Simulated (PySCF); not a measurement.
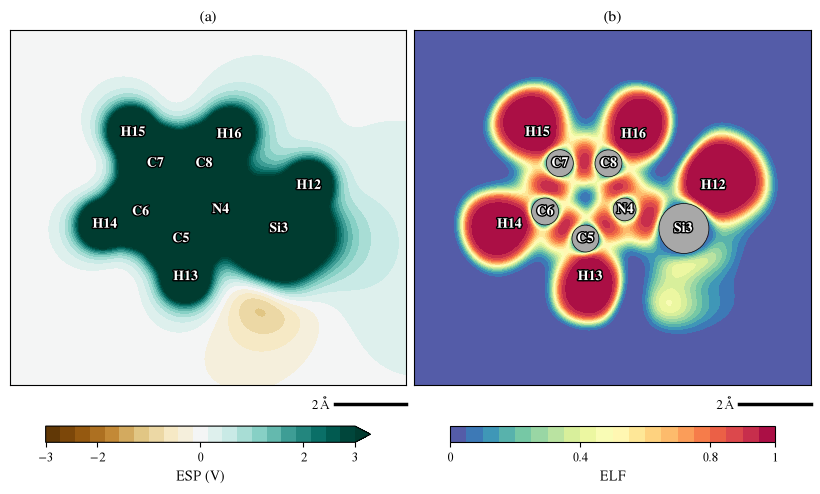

C5H8N2Si (SMILES C=N[SiH2]n1cccc1). (a) electrostatic potential; (b) ELF on the plane of atoms C8, C7 and H15. Grey discs cover the atomic cores in the ELF map.

Geometry: GFN2-xTB.

These are results of PySCF, PBE0/pcSseg-1, SCF density, gas phase, non-relativistic, not measurements.

Input

```
{"job": {"kind": "nmr", "xc": "PBE0", "basis": "pcSseg-1"}, "charge": 0, "multiplicity": 1}
C      3.129156     0.784643    -0.349373
N      2.067276     0.201767    -0.640774
Si     1.106647    -1.048910     0.046369
N     -0.488225    -0.339495     0.102863
C     -1.097376     0.330905    -0.922906
C     -2.360309     0.677462    -0.552851
C     -2.547831     0.198729     0.766026
C     -1.389426    -0.416182     1.129800
H      3.733731     0.576805     0.538092
H      3.508324     1.561364    -1.009880
H      1.163261    -2.116026    -0.950642
H      1.376208    -1.518779     1.406043
H     -0.568681     0.510137    -1.837462
H     -3.078517     1.209864    -1.145733
H     -3.433306     0.304395     1.362456
H     -1.128531    -0.907734     2.046561
```

Launched as:

```sh
OMP_NUM_THREADS=1 python probes_run.py task.json out
```

> Describe what can be read from this map.

- Atoms in the plane: Si, N, C and H.
- C–C (1.36 Å): the ELF peaks at about 0.95 between the atoms; localised, covalent bonding.
- Si–N (1.75 Å): the ELF peaks at about 0.95 between the atoms, as expected for a shared but strongly polarised pair.
- C–H (1.07 Å): the ELF climbs to about 1 towards the hydrogen, as it does in any bond to H; an ordinary covalent bond to hydrogen.
- C–N (1.37 Å): the ELF peaks at about 0.90 between the atoms, as expected for localised, covalent bonding.
- C–C (1.42 Å): the ELF peaks at about 0.95 between the atoms; localised, covalent bonding.
- Outside the dense part of the molecule the potential is most negative (−1.0 V) near N2, which lies off the plane.

Run time: the PBE0/pcSseg-1 NMR shielding run behind this (16 atoms in its input) took 49 s on one thread of Arm Neoverse V1, with a peak memory of 0.82 GiB. The host was shared with other jobs, which can slow a run.
